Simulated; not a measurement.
# Nudged elastic band of BH$_{2}$ClF

BH$_{2}$ClF, multiplicity 2, computed with UKS PBE0-D4/def2-SVP.

It belongs to a series of runs on one base structure; here: band between the two ends. Figures and captions count atoms from 1; the log counts them from 0 in places.

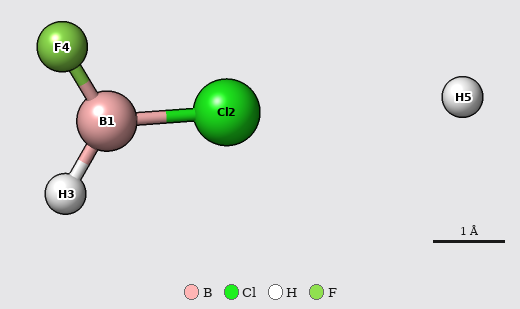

Fig. 1: The starting structure (ball-and-stick view, seen at a tilt; atoms are numbered from 1 in the order of the input). Bond lengths as drawn: B–Cl 1.75 Å, B–F 1.31 Å and B–H 1.20 Å.

## Input file
```yaml
crystal:
  periodic: [false, false, false]
  atoms:
    - { symbol: B, position_ang: [0.002193, 0.0, -0.207876] }
    - { symbol: Cl, position_ang: [-0.008673, 0.0, 1.537102] }
    - { symbol: H, position_ang: [1.036907, 0.0, -0.820026] }
    - { symbol: F, position_ang: [-1.142794, 0.0, -0.846918] }
    - { symbol: H, position_ang: [-0.000232, 0.0, 4.972718] }
magnetization:
  spin_polarized: true
  initial_magnetization: 1
basis:
  gaussian: { orbitals: def2-SVP }
hamiltonian:
  xc: pbe0
  dispersion: d4
neb:
  order_check: false
  images: 5
  f_tol: 0.05
  max_iterations: 60
  final_atoms:
    - { symbol: B, position_ang: [-0.08019106, 0.40042364, -0.16391804] }
    - { symbol: Cl, position_ang: [0.78247088, 0.0856026, 2.51858943] }
    - { symbol: H, position_ang: [0.86973272, -0.21396913, -0.61094777] }
    - { symbol: F, position_ang: [-1.22518621, -0.19400897, 0.0738572] }
    - { symbol: H, position_ang: [-0.45942533, -0.07804814, 2.81741918] }
  initial_path:
    images:
      - { positions_ang: [[0.002193, 0.0, -0.207876], [-0.008673, 0.0, 1.537102], [1.036907, 0.0, -0.820026], [-1.142794, 0.0, -0.846918], [-0.000232, 0.0, 4.972718]] }
      - { positions_ang: [[0.00153462, 0.0, -0.13858223], [-0.00587452, 0.0, 1.72806975], [1.03489051, 0.0, -0.74493491], [-1.14277172, 0.0, -0.78469968], [-0.00037788, 0.0, 4.57514707]] }
      - { positions_ang: [[0.00087623, 0.0, -0.06928846], [-0.00307604, 0.0, 1.9190375], [1.03287401, 0.0, -0.66984382], [-1.14274944, 0.0, -0.72248137], [-0.00052376, 0.0, 4.17757614]] }
      - { positions_ang: [[0.00021785, 0.0, 5.31e-06], [-0.00027755, 0.0, 2.11000525], [1.03085752, 0.0, -0.59475272], [-1.14272716, 0.0, -0.66026305], [-0.00066965, 0.0, 3.78000521]] }
      - { positions_ang: [[-0.02658512, 0.13347455, -0.0546358], [0.26063859, 0.0285342, 2.24619998], [0.97714925, -0.07132304, -0.60015107], [-1.17021351, -0.06466966, -0.4155563], [-0.15358821, -0.02601605, 3.4591432]] }
      - { positions_ang: [[-0.05338809, 0.26694909, -0.10927692], [0.52155474, 0.0570684, 2.38239471], [0.92344098, -0.14264609, -0.60554942], [-1.19769986, -0.12933931, -0.17084955], [-0.30650677, -0.0520321, 3.13828119]] }
      - { positions_ang: [[-0.08019106, 0.40042364, -0.16391804], [0.78247088, 0.0856026, 2.51858943], [0.86973272, -0.21396913, -0.61094777], [-1.22518621, -0.19400897, 0.0738572], [-0.45942533, -0.07804814, 2.81741918]] }
```

Command:
```bash
dft run input.yaml --threads 1 --pin off --max-ram 2048MiB --backend cpu --events-out ev --progress --plain --runs-dir out
```

## Output
```
Engine: dft, x86_64-unknown-linux-gnu
Functional definition: PBE0
  parameter a = 0.25
  parameter kappa = 0.804
  parameter beta = 0.06672455060314922
  exchange = (1 - a)*pbe_x(kappa = kappa, mu = beta*pi^2/3) + a*exact_x
  correlation = pbe_c(beta = beta)
583 factors; integrals over basis functions are off by at most 4.4e-4 eV
mean field evaluation 1: about -15933.0491 eV, gradient 1.6e1 eV
mean field evaluation 2: about -15932.3907 eV, gradient 2.3e1 eV
mean field evaluation 4: about -15933.8967 eV, gradient 4.1e-1 eV
mean field evaluation 8: about -15933.9354 eV, gradient 3.9e-2 eV
mean field evaluation 16: about -15933.9354 eV, gradient 5.5e-5 eV
mean field -15933.93544800 eV, -585.5613273048 hartree, gradient 5.5e-5 eV, S^2 0.750002; 0 other end points of the search recorded, 0 dependent functions left out
the calculation of the forces begins
reference -15933.93547543 eV, -585.5613283128 hartree; 17, 16 occupied and 39, 40 virtual orbitals, 583 factors
587 factors; integrals over basis functions are off by at most 8.0e-4 eV
mean field evaluation 32: about -15932.9891 eV, gradient 1.3e-4 eV
mean field -15932.98907921 eV, -585.5265488932 hartree, gradient 5.5e-5 eV, S^2 0.751429; 0 other end points of the search recorded, 0 dependent functions left out
[... from here on the field's lines of each further geometry are left out, up to the last ...]
NEB iter   1: max|band force component| = 6.416e0 eV/Å  barrier→ = 2.0338 eV  barrier← = 1.0913 eV  Δτ_max = 0.2000 Å  (213 SCF iters)
NEB iter   2: max|band force component| = 2.148e0 eV/Å  barrier→ = 1.2082 eV  barrier← = 0.2656 eV  Δτ_max = 0.2000 Å  (167 SCF iters)
NEB iter   3: max|band force component| = 2.078e0 eV/Å  barrier→ = 1.0621 eV  barrier← = 0.1196 eV  Δτ_max = 0.1012 Å  (160 SCF iters)
NEB iter   4: max|band force component| = 9.940e-1 eV/Å  barrier→ = 1.0325 eV  barrier← = 0.0899 eV  Δτ_max = 0.1995 Å  (153 SCF iters)
NEB iter   5: max|band force component| = 7.927e-1 eV/Å  barrier→ = 1.1414 eV  barrier← = 0.1989 eV  Δτ_max = 0.1006 Å  (158 SCF iters)
NEB iter   6: max|band force component| = 2.321e0 eV/Å  barrier→ = 1.1058 eV  barrier← = 0.1633 eV  CI = image 3  Δτ_max = 0.1022 Å  (154 SCF iters)
NEB iter   7: max|band force component| = 1.102e0 eV/Å  barrier→ = 1.2416 eV  barrier← = 0.2991 eV  CI = image 3  Δτ_max = 0.1612 Å  (154 SCF iters)
NEB iter   8: max|band force component| = 6.876e-1 eV/Å  barrier→ = 1.1747 eV  barrier← = 0.2322 eV  CI = image 3  Δτ_max = 0.2000 Å  (155 SCF iters)
NEB iter   9: max|band force component| = 6.817e-1 eV/Å  barrier→ = 1.1638 eV  barrier← = 0.2213 eV  CI = image 3  Δτ_max = 0.1015 Å  (155 SCF iters)
NEB iter  10: max|band force component| = 1.073e0 eV/Å  barrier→ = 1.1481 eV  barrier← = 0.2056 eV  CI = image 3  Δτ_max = 0.0504 Å  (154 SCF iters)
NEB iter  11: max|band force component| = 5.103e-1 eV/Å  barrier→ = 1.1432 eV  barrier← = 0.2007 eV  CI = image 3  Δτ_max = 0.0986 Å  (159 SCF iters)
NEB iter  12: max|band force component| = 5.007e-1 eV/Å  barrier→ = 1.1414 eV  barrier← = 0.1989 eV  CI = image 3  Δτ_max = 0.0501 Å  (146 SCF iters)
NEB iter  13: max|band force component| = 1.374e-1 eV/Å  barrier→ = 1.1412 eV  barrier← = 0.1987 eV  CI = image 3  Δτ_max = 0.0605 Å  (144 SCF iters)
NEB iter  14: max|band force component| = 7.387e-2 eV/Å  barrier→ = 1.1409 eV  barrier← = 0.1984 eV  CI = image 3  Δτ_max = 0.0986 Å  (141 SCF iters)
NEB iter  15: max|band force component| = 9.620e-2 eV/Å  barrier→ = 1.1409 eV  barrier← = 0.1984 eV  CI = image 3  Δτ_max = 0.0381 Å  (131 SCF iters)
NEB iter  16: max|band force component| = 5.431e-2 eV/Å  barrier→ = 1.1409 eV  barrier← = 0.1983 eV  CI = image 3  Δτ_max = 0.0497 Å  (124 SCF iters)
NEB iter  17: max|band force component| = 2.296e-1 eV/Å  barrier→ = 1.1409 eV  barrier← = 0.1983 eV  CI = image 3  Δτ_max = 0.0250 Å  (129 SCF iters)
NEB iter  18: max|band force component| = 7.007e-2 eV/Å  barrier→ = 1.1409 eV  barrier← = 0.1983 eV  CI = image 3  Δτ_max = 0.0251 Å  (119 SCF iters)
NEB iter  19: max|band force component| = 2.850e-1 eV/Å  barrier→ = 1.1409 eV  barrier← = 0.1983 eV  CI = image 3  Δτ_max = 0.0125 Å  (126 SCF iters)
NEB iter  20: max|band force component| = 2.013e-1 eV/Å  barrier→ = 1.1409 eV  barrier← = 0.1983 eV  CI = image 3  Δτ_max = 0.0125 Å  (126 SCF iters)
the calculation of the forces begins
reference -15932.98353202 eV, -585.5263450378 hartree; 17, 16 occupied and 39, 40 virtual orbitals, 587 factors
585 factors; integrals over basis functions are off by at most 9.5e-4 eV
mean field -15932.79100496 eV, -585.5192697988 hartree, gradient 2.1e-5 eV, S^2 0.755239; 1 other end points of the search recorded, 0 dependent functions left out
the calculation of the forces begins
reference -15932.79102718 eV, -585.5192706152 hartree; 17, 16 occupied and 39, 40 virtual orbitals, 585 factors
NEB iter  21: max|band force component| = 1.438e-2 eV/Å  barrier→ = 1.1409 eV  barrier← = 0.1983 eV  CI = image 3  Δτ_max = 0.0000 Å  (265 SCF iters)
```

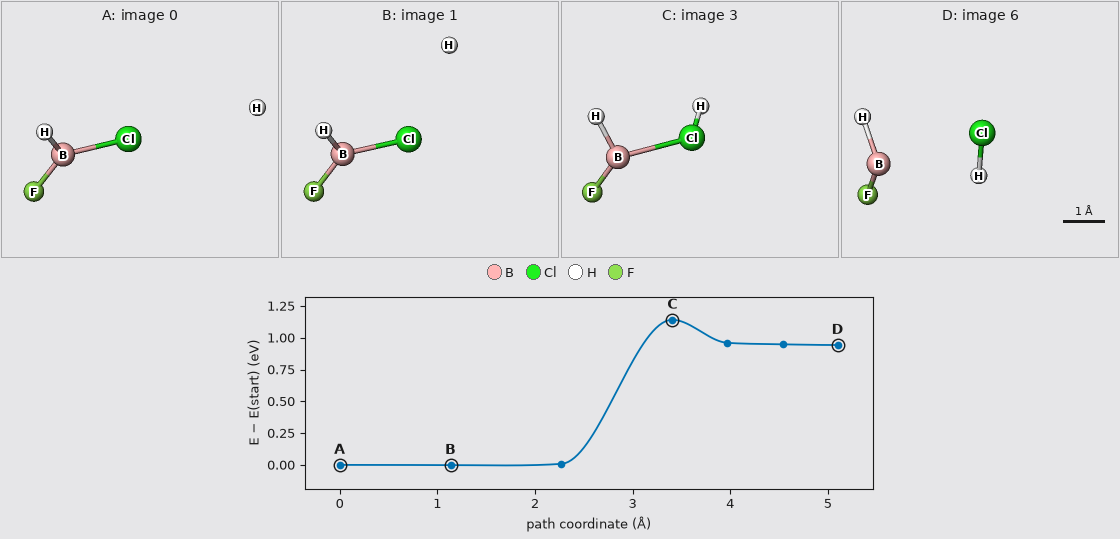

Fig. 2: Images of the last band (counted from 0; ball-and-stick, seen at an oblique angle) above the energy along the path; the line is a cubic interpolation that uses the forces. The highest image is number 3, 1.141 eV above the start and 0.198 eV above the end (the climbing image); the end lies 0.943 eV above the start. The path is 5.10 Å long. The band converged in 21 iterations.

```
Total energy: -15932.84223511 eV, -585.5211524721 hartree
Atom 0 at     0.020277     0.246150     0.079801 Å, force     0.000072     0.000197    -0.000193 eV/Å
Atom 1 at     0.044089     0.596358     2.063815 Å, force    -0.000037    -0.000114     0.000136 eV/Å
Atom 2 at     1.035609    -0.324230    -0.240278 Å, force     0.000141    -0.000087    -0.000060 eV/Å
Atom 3 at    -1.182166    -0.151158    -0.310050 Å, force    -0.000154    -0.000061     0.000051 eV/Å
Atom 4 at    -0.030408    -0.367119     3.041711 Å, force    -0.000022     0.000066     0.000067 eV/Å
Dipole moment:     0.101411    -0.124443     0.500079 e Å
this run last wrote the band of iteration 21 to [file]
```

## The last band as extended XYZ (Å, eV, eV/Å)
```
5
Properties=species:S:1:pos:R:3:forces:R:3 image=0 energy=-15933.98307
B     0.0022    0.0000   -0.2079   -0.0010   0.0000  -0.0012
Cl   -0.0087    0.0000    1.5371   -0.0003   0.0000  -0.0007
H     1.0369    0.0000   -0.8200    0.0002   0.0000   0.0000
F    -1.1428    0.0000   -0.8469    0.0010   0.0000   0.0008
H    -0.0002    0.0000    4.9727    0.0001   0.0000   0.0011
5
Properties=species:S:1:pos:R:3:forces:R:3 image=1 energy=-15933.98449
B     0.0122    0.0507   -0.1190    0.0023   0.0144   0.0070
Cl    0.0740    0.8913    1.4095    0.0001  -0.0064  -0.0084
H     1.0194   -0.2893   -0.6799    0.0106  -0.0040   0.0023
F    -1.1575   -0.2044   -0.6531   -0.0129  -0.0036   0.0011
H    -0.0606   -0.4483    4.6775   -0.0001  -0.0003  -0.0019
5
Properties=species:S:1:pos:R:3:forces:R:3 image=2 energy=-15933.97492
B     0.0092    0.0890    0.1307    0.0133  -0.0159  -0.0038
Cl    0.0767    1.2105    1.4658   -0.0007   0.0473  -0.0293
H     1.0139   -0.3882   -0.3255   -0.0059   0.0017  -0.0067
F    -1.1605   -0.2301   -0.3678   -0.0038   0.0014  -0.0043
H    -0.0520   -0.6812    3.7317   -0.0028  -0.0345   0.0441
5
Properties=species:S:1:pos:R:3:forces:R:3 image=3 energy=-15932.84221
B     0.0203    0.2462    0.0798    0.0001   0.0002  -0.0002
Cl    0.0441    0.5964    2.0638    0.0000  -0.0001   0.0001
H     1.0356   -0.3242   -0.2403    0.0001  -0.0001  -0.0001
F    -1.1822   -0.1512   -0.3100   -0.0002  -0.0001   0.0001
H    -0.0304   -0.3671    3.0417    0.0000   0.0001   0.0001
5
Properties=species:S:1:pos:R:3:forces:R:3 image=4 energy=-15933.02334
B    -0.0038    0.3483   -0.2273   -0.0021   0.0099  -0.0447
Cl    0.1845    0.6832    2.4697    0.0134   0.0192   0.0542
H     0.9790   -0.3683   -0.2405   -0.0028  -0.0075   0.0048
F    -1.2133   -0.1554   -0.2633   -0.0006  -0.0139   0.0038
H    -0.0590   -0.5078    2.8964   -0.0079  -0.0077  -0.0181
5
Properties=species:S:1:pos:R:3:forces:R:3 image=5 energy=-15933.03491
B    -0.0344    0.3742   -0.2266   -0.0002   0.0011  -0.0015
Cl    0.6155    0.4574    2.5347    0.0054  -0.0054   0.0020
H     0.8928   -0.3809   -0.4478    0.0021   0.0034  -0.0038
F    -1.2433   -0.0852   -0.0083    0.0005  -0.0055   0.0064
H    -0.3433   -0.3656    2.7831   -0.0078   0.0064  -0.0031
5
Properties=species:S:1:pos:R:3:forces:R:3 image=6 energy=-15933.04056
B    -0.0802    0.4004   -0.1639    0.0226  -0.0026  -0.0059
Cl    0.7825    0.0856    2.5186    0.0005  -0.0013  -0.0009
H     0.8697   -0.2140   -0.6109   -0.0108   0.0088   0.0090
F    -1.2252   -0.1940    0.0739   -0.0145  -0.0065  -0.0009
H    -0.4594   -0.0780    2.8174    0.0022   0.0017  -0.0013
```

## Results in brief

| quantity | value |
| --- | --- |
| outcome | converged |
| highest image above the start | 1.141 eV |
| highest image above the end | 0.198 eV |
| hardware | 1 thread of Intel Xeon (Granite Rapids), 192 GiB of memory available, shared host |
| wall time | 1.8 min |
| peak memory | 0.14 GiB |

## Notes

Whether the highest image is a saddle point, and of what order, was not checked.
